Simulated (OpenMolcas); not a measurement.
# C2H7NSi (SMILES C=N[SiH2]C): a chain of runs, part 2 of 3

OpenMolcas 26.06.

## Step 5: The energy along one coordinate at SC-NEVPT2(2,2)/ANO-R1 (sfX2C, RICD fitting, pt2 variant SC-NEVPT2) (run 4)

File step4.input:

```
* C2H7NSi NEVPT2
>>> COPY $CurrDir/step2.RasOrb $Project.RasOrb
>>> ForEach K in (1, 2, 3, 4, 5, 6, 7, 8, 9)
&GATEWAY
Coord=$CurrDir/point$K.xyz
Basis=ANO-R1
Group=NoSym
RICD
&SEWARD
&RASSCF
FileOrb=$Project.RasOrb
Spin=1
Nactel=2 0 0
Inactive=19
Ras2=2
OrbListing=Nothing
&CASPT2
SC-NEVPT2
Frozen=8
>>> EndDo
```

The run is started by

```
$ export MOLCAS_MEM=1860
$ pymolcas step4.input > step4.log
```

Log:

```text
--- Start Module: gateway ---

                                              &GATEWAY

                       available to each process: 1.9 GB of memory, 1 thread

++    Symmetry information:
      ---------------------

                    Character Table for C1

                             E
                    a        1  x, y, xy, Rz, z, xz, Ry, yz, Rx, I
--

++    Basis set information:
      ----------------------

      Basis set label: C.ANO-R...3S2P1D.

      Electronic valence basis set:
      ------------------
      Associated Effective Charge   6.000000 au
      Associated Actual Charge      6.000000 au
      Nuclear Model: Finite nucleus - Gaussian distribution
        Gaussian exponent, Xi/bohr**(-2):  6.80775E+08

      Shell  nPrim  nBasis  Cartesian Spherical Contaminant
         s      12       3        X
         p       7       2        X
         d       3       1                 X

      Basis set label: N.ANO-R...3S2P1D.

      Electronic valence basis set:
      ------------------
      Associated Effective Charge   7.000000 au
      Associated Actual Charge      7.000000 au
      Nuclear Model: Finite nucleus - Gaussian distribution
        Gaussian exponent, Xi/bohr**(-2):  6.28656E+08

      Shell  nPrim  nBasis  Cartesian Spherical Contaminant
         s      13       3        X
         p       8       2        X
         d       4       1                 X

      Basis set label: SI.ANO-R...4S3P1D.

      Electronic valence basis set:
      ------------------
      Associated Effective Charge  14.000000 au
      Associated Actual Charge     14.000000 au
      Nuclear Model: Finite nucleus - Gaussian distribution
        Gaussian exponent, Xi/bohr**(-2):  4.34677E+08

      Shell  nPrim  nBasis  Cartesian Spherical Contaminant
         s      16       4        X
         p      11       3        X
         d       7       1                 X

      Basis set label: C.ANO-R...3S2P1D.

      Electronic valence basis set:
      ------------------
      Associated Effective Charge   6.000000 au
      Associated Actual Charge      6.000000 au
      Nuclear Model: Finite nucleus - Gaussian distribution
        Gaussian exponent, Xi/bohr**(-2):  6.80775E+08

      Shell  nPrim  nBasis  Cartesian Spherical Contaminant
         s      12       3        X
         p       7       2        X
         d       3       1                 X

      Basis set label: H.ANO-R...2S1P.

      Electronic valence basis set:
      ------------------
      Associated Effective Charge   1.000000 au
      Associated Actual Charge      1.000000 au
      Nuclear Model: Finite nucleus - Gaussian distribution
        Gaussian exponent, Xi/bohr**(-2):  2.12482E+09

      Shell  nPrim  nBasis  Cartesian Spherical Contaminant
         s       7       2        X
         p       4       1        X
--

++    Molecular structure info:
      -------------------------

                    ************************************************
                    **** Cartesian Coordinates / bohr, angstrom ****
                    ************************************************

     Center  Label                x              y              z                     x              y              z
        1      C1              -1.372140       3.527128       0.847321             -0.726105       1.866476       0.448383
        2      N2              -1.346250       1.589025      -0.525187             -0.712405       0.840876      -0.277917
        3      SI3             -0.716584      -1.139127       0.467518             -0.379200      -0.602800       0.247400
[... 7 lines of this table left out ...]
       11      H11              3.703674      -1.251377      -1.030846              1.959900      -0.662200      -0.545500

                    ***************************************
                    *    InterNuclear Distances / bohr    *
                    ***************************************

               1 C1            2 N2            3 SI3           4 C4            5 H5            6 H6
    1 C1       0.000000
    2 N2       2.375014        0.000000
    3 SI3      4.727361        2.970649        0.000000
    4 C4       7.174491        5.284977        3.517820        0.000000
[... 6 lines of this table left out ...]
   11 H11      7.219800        5.815953        4.668659        2.064197        8.695088        7.745929

               7 H7            8 H8            9 H9           10 H10          11 H11
    7 H7       0.000000
    8 H8       4.582348        0.000000
    9 H9       6.957136        5.745281        0.000000
   10 H10      5.766059        5.744488        3.348433        0.000000
   11 H11      5.747487        6.949732        3.345434        3.345007        0.000000

                    *******************************************
                    *    InterNuclear Distances / angstrom    *
                    *******************************************

               1 C1            2 N2            3 SI3           4 C4            5 H5            6 H6
    1 C1       0.000000
    2 N2       1.256803        0.000000
    3 SI3      2.501612        1.572000        0.000000
    4 C4       3.796577        2.796689        1.861550        0.000000
[... 6 lines of this table left out ...]
   11 H11      3.820553        3.077670        2.470548        1.092326        4.601242        4.098969

[... 159 lines left out ...]
                                         RASSCF iterations: Energy and convergence statistics
[... 22 lines left out ...]
      conf/sym  11     Coeff  Weight
[... 24 lines left out ...]
      Final state energy(ies):
[... 94 lines left out ...]
      Spin density orbitals for root   1 are written to the SPDORB.1 file
[... 93 lines left out ...]
      Reference energy:        -423.8982906168
[... 16 lines left out ...]
      Total energy:            -424.4317602256
[... 316 lines left out ...]
      Convergence after 16 iterations
[... 16 lines left out ...]
      Natural orbitals and occupation numbers for root  1
[... 23 lines left out ...]
::    RASSCF root number  1 Total energy:   -423.92137342
[... 103 lines left out ...]
 ###    WARNING: User changed nr of frozen orbitals.                         ###
[... 84 lines left out ...]
      Total energy:            -424.4548381756
[... 15 lines left out ...]
      Reference weight:           0.83722
[... 322 lines left out ...]
      Note: transformation to natural orbitals
[... 12 lines left out ...]
      *                                                    Final results                                                     *
[... 20 lines left out ...]
      Von Neumann Entropy (Root   1) =  0.09529
[... 148 lines left out ...]
      Imaginary shift                            0.00
[... 40 lines left out ...]
      Reference weight:           0.83519
[... 27 lines left out ...]
::    SC-NEVPT2 Root  1     Total energy:   -424.44682889
[... 310 lines left out ...]
      printout of CI-coefficients larger than  0.05 for root  1
[... 12 lines left out ...]
++    Final optimization conditions:
[... 46 lines left out ...]
      Dipole Moment (debye):
[... 137 lines left out ...]
 Compute H0 matrices for state    1
[... 29 lines left out ...]
  FINAL SC-NEVPT2 RESULT:
[... 242 lines left out ...]
      Nuclear repulsion energy =  141.81381415
[... 90 lines left out ...]
      energy=    -423.841442
[... 15 lines left out ...]
      RASSCF energy for state  1                   -423.84144182
[... 103 lines left out ...]
      Natural orbitals for root   1 are written to the RASORB.1 file
[... 92 lines left out ...]
  FINAL PC-NEVPT2 RESULT:
[... 15 lines left out ...]
      Reference energy:        -423.8414418195
[... 309 lines left out ...]
                                         RASSCF iterations: Energy and convergence statistics
[... 22 lines left out ...]
      conf/sym  11     Coeff  Weight
[... 24 lines left out ...]
      Final state energy(ies):
[... 94 lines left out ...]
      Spin density orbitals for root   1 are written to the SPDORB.1 file
[... 93 lines left out ...]
      Reference energy:        -423.8142120167
[... 16 lines left out ...]
      Total energy:            -424.3367674880
[... 316 lines left out ...]
      Convergence after 14 iterations
[... 16 lines left out ...]
      Natural orbitals and occupation numbers for root  1
[... 23 lines left out ...]
::    RASSCF root number  1 Total energy:   -423.80526795
[... 103 lines left out ...]
 ###    WARNING: User changed nr of frozen orbitals.                         ###
[... 84 lines left out ...]
      Total energy:            -424.3227380311
[... 15 lines left out ...]
      Reference weight:           0.83615
[... 322 lines left out ...]
      Note: transformation to natural orbitals
[... 12 lines left out ...]
      *                                                    Final results                                                     *
[... 20 lines left out ...]
      Von Neumann Entropy (Root   1) =  0.98926
[... 148 lines left out ...]
      Imaginary shift                            0.00
[... 40 lines left out ...]
      Reference weight:           0.83672
[... 27 lines left out ...]
::    SC-NEVPT2 Root  1     Total energy:   -424.31877330
[... 311 lines left out ...]
      printout of CI-coefficients larger than  0.05 for root  1
[... 12 lines left out ...]
++    Final optimization conditions:
[... 46 lines left out ...]
      Dipole Moment (debye):
[... 11 lines left out ...]
      LoProp population analysis for root number:  1
      -----------------------------------------------

++    LoProp analysis:
      ----------------

++    Static properties:
      ------------------

      LoProp Charges per center

                   C1       N2       SI3      C4       H5       H6       H7       H8       H9       H10
      Nuclear      6.0000   7.0000  14.0000   6.0000   1.0000   1.0000   1.0000   1.0000   1.0000   1.0000
      Electronic  -6.3936  -7.1160 -13.6004  -6.9631  -0.7444  -0.7462  -1.0894  -1.0832  -0.7534  -0.7555

      Total       -0.3936  -0.1160   0.3996  -0.9631   0.2556   0.2538  -0.0894  -0.0832   0.2466   0.2445

                   H11
      Nuclear      1.0000
      Electronic  -0.7548

      Total        0.2452
--

      Natural Bond Order analysis for root number:  1

++    Natural Bond Order analysis
      ---------------------------
      Based on LoProp computed density
      -------------------------------------------------------------------------------------
      Atom A       Atom B       Bond Order | Atom A       Atom B       Bond Order
        C1           H5             0.793  |   SI3          H7             0.779
        C1           H6             0.787  |   SI3          H8             0.775
      -------------------------------------------------------------------------------------
      NBO located      6.267 electrons involved in    4 bonds.
      NBO located      0.982 non-bonded electrons on atom C1
      NBO located      0.999 non-bonded electrons on atom N2
      NBO located      0.981 non-bonded electrons on atom SI3
      NBO located      0.999 non-bonded electrons on atom SI3
      NBO located      1.000 non-bonded electrons on atom SI3
      NBO located      1.000 non-bonded electrons on atom SI3
      NBO located      0.991 non-bonded electrons on atom SI3
      NBO located      0.997 non-bonded electrons on atom C4
      The remaining    9.473 electrons are to be considered as diffuse
--

--

      Average orbitals are written to the RASORB file
      Natural orbitals for root   1 are written to the RASORB.1 file
      Spin density orbitals for root   1 are written to the SPDORB.1 file

--- Stop Module: rasscf /rc=_RC_ALL_IS_WELL_ ---
--- Module rasscf spent 4 seconds ---

--- Start Module: caspt2 ---

                                              &CASPT2

                       available to each process: 1.9 GB of memory, 1 thread

 ###############################################################################
 ###    WARNING: User changed nr of frozen orbitals.                         ###
 ###############################################################################

++    Wave function specifications:
      -----------------------------

      Number of closed shell electrons          22
      Number of electrons in active shells       2
      Max number of holes in RAS1 space          0
      Max number of electrons in RAS3 space      0
      Number of inactive orbitals               11
      Number of active orbitals                  2
      Number of secondary orbitals              74
      Spin quantum number                      0.0
      State symmetry                             1
      Number of CSFs                             3
      Number of CASSCF root(s) available         1
      NEVPT2 state passed to geometry opt.       1
      A file JOBMIX will be created
      This is a CASSCF or RASSCF reference function
--

++    Orbital specifications:
      -----------------------

      Symmetry species                           1
                                                 a
      Frozen orbitals                            8
      Inactive orbitals                         11
      Active orbitals                            2
      Secondary orbitals                        74
      Deleted orbitals                           0
      Number of basis functions                 95
--

++    NEVPT2 specifications:
      ----------------------

      Type of calculation                        SS-NEVPT2
      Internal contraction for energies          partially and strongly contracted
                                                 (PC-NEVPT2 and SC-NEVPT2)
      Denominator threshold for SC-NEVPT2        1.00E-09
      Fock operator                              state-specific
      0th-order Hamiltonian                      DYALL
      IPEA shift                                 0.00
      Real shift                                 0.00
      Imaginary shift                            0.00
      The input orbitals will be transformed to quasi-canonical
--

--------------------------------------------------------------------------------
 Estimated memory requirements:
  POLY3 :                   250070
  RHS:                      646576
  SIGMA :                   616300
  PRPCTL:                        0
 Available workspace:    232483962

++ NEVPT2 computation for group   1

********************************************************************************
 Multi-State initialization phase begins for group   1
--------------------------------------------------------------------------------
********************************************************************************
 Compute H0 matrices for state    1
--------------------------------------------------------------------------------
--------------------------------------------------------------------------------
 H0 matrices have been computed.

********************************************************************************
  NEVPT2 EQUATION SOLUTION
--------------------------------------------------------------------------------

  Total nr of NEVPT2 parameters:
   Before reduction:      488556
   After  reduction:      476352

 Variance of |WF0>:       1.5978830329
-----------------------------------------------------------------------------------------------------------------------------

  FINAL PC-NEVPT2 RESULT:

      Reference energy:        -423.8031389183
      E2 (Non-variational):      -0.5147353748
      E2 (Variational):          -0.5147353748
      Total energy:            -424.3178742931
      Residual norm:              0.0000000000
      Reference weight:           0.83698

      Contributions to the PC-NEVPT2 correlation energy
      Active & Virtual Only:         -0.0000087741
      One Inactive Excited:          -0.0676458038
      Two Inactive Excited:          -0.4470807969

  FINAL SC-NEVPT2 RESULT:

      Reference energy:        -423.8031389183
      E2 (Non-variational):      -0.5147309093
      E2 (Variational):          -0.5147309093
      Total energy:            -424.3178698276
      Residual norm:              0.0000000000
      Reference weight:           0.83699

      Contributions to the SC-NEVPT2 correlation energy
      Active & Virtual only:         -0.0000088348
      One Inactive Excited:          -0.0676413203
      Two Inactive Excited:          -0.4470807542

   (Skip denominator check etc. with SC-NEVPT2 wavefunction)

   (Skipping property calculation,
    use PROP keyword to activate)
--

  Total SC-NEVPT2 energies:
::    SC-NEVPT2 Root  1     Total energy:   -424.31786983

  A NEW JOBIPH FILE NAMED 'JOBMIX' IS PREPARED.
********************************************************************************
--- Stop Module: caspt2 /rc=_RC_ALL_IS_WELL_ ---
--- Module caspt2 spent 1 second ---

>>> END FOREACH

.##################.
.# Happy landing! #.
.##################.

    Timing: Wall=121.92 User=111.94 System=8.98
```

It took 2 min on 1 thread of AMD EPYC 7R43 (Zen 3), shared host; peak memory 0.086 GiB.

The scan, from its lowest point:

| Si3–N2 (Å) | energy (kJ/mol) |
| --- | --- |
| 1.572 | 60.3 |
| 1.747 | 0.0 |
| 1.922 | 20.7 |
| 2.184 | 103.2 |
| 2.533 | 218.3 |
| 2.970 | 309.7 |
| 3.494 | 346.8 |
| 4.193 | 356.9 |
| 5.241 | 359.3 |

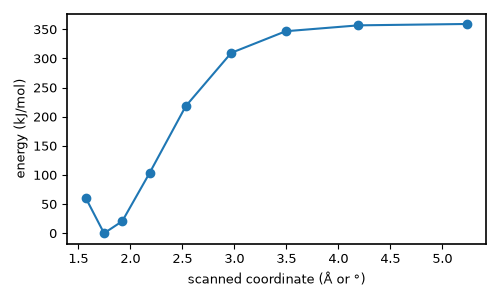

Energy along the scan.

[end of part 2 of 3]
